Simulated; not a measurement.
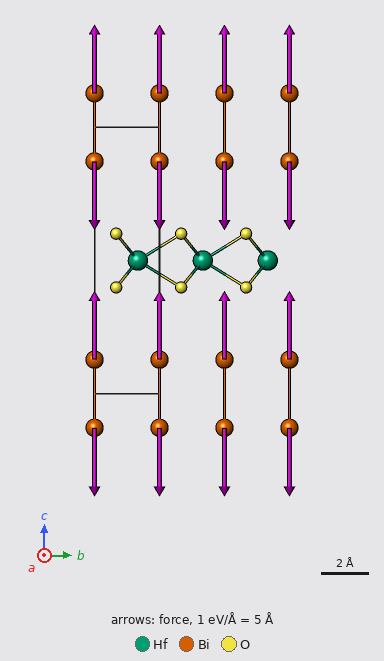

Starting geometry of a crystal of HfBi₂O₂ (a generated structure, set up in P-6m2) with the computed forces as purple arrows. Style: ball-and-stick. Shown: the cell of the calculation, repeated 1 × 3 × 1 with one cell outlined, along the a axis.

Level of theory: DFT PBE, scalar-relativistic, plane waves, PAW. Settings: plane-wave cutoff 420 eV; k-point mesh 12 × 12 × 4; occupations gaussian; smearing width 0.1 eV; no spin polarisation; cell and atoms relaxed; force threshold 0.01 eV/Å; at most 80 steps.

Q: Is this structure relaxed? If not, where do the atoms go?

A: It isn't relaxed: the largest force vector, on Bi atoms, is 0.60 eV/Å. The atoms end up moving mostly along the starting forces (cosine between the two patterns 1.00). Over 3 accepted moves (5 points after the start) the energy falls by 27.3 meV per cell of the calculation. The largest force component goes from 0.6 to 0.0056 eV/Å. The pressure goes from 0.37 to −0.02 GPa. The line search rejected the trial step at point 1 of the run, counted from 0. The SCF was repeated once at an unchanged geometry on a basis and grid sized afresh for the cell, which shifted the energy by 0.8 meV per cell of the calculation at most. The largest moves relative to the cell, 0.046 Å, are those of Bi atoms. By element the largest moves are Bi 0.046 Å, O 0.002 Å. Hf stays in place. The drawn cell changes as follows: a = b 3.250 → 3.243 Å (−0.2 %), c 11.540 → 11.533 Å (−0.1 %); the volume changes by −0.5 %. Among the contacts that change: Bi–Bi 2.950 → 3.041 Å, Hf–Hf 3.250 → 3.243 Å. The space group stays P-6m2 (No. 187).

Timing: the PBE cell relaxation behind this (5 atoms in its input) took 66 s of wall time on one thread of Intel Xeon 6975P-C (Granite Rapids), with a peak memory of 0.54 GiB. Command: `dft run input.yaml --threads 1 --pin off --max-ram 2560MiB --backend cpu --events-out ev --progress --plain --runs-dir out`. The host was shared, so the time is rough. The program was a development build.
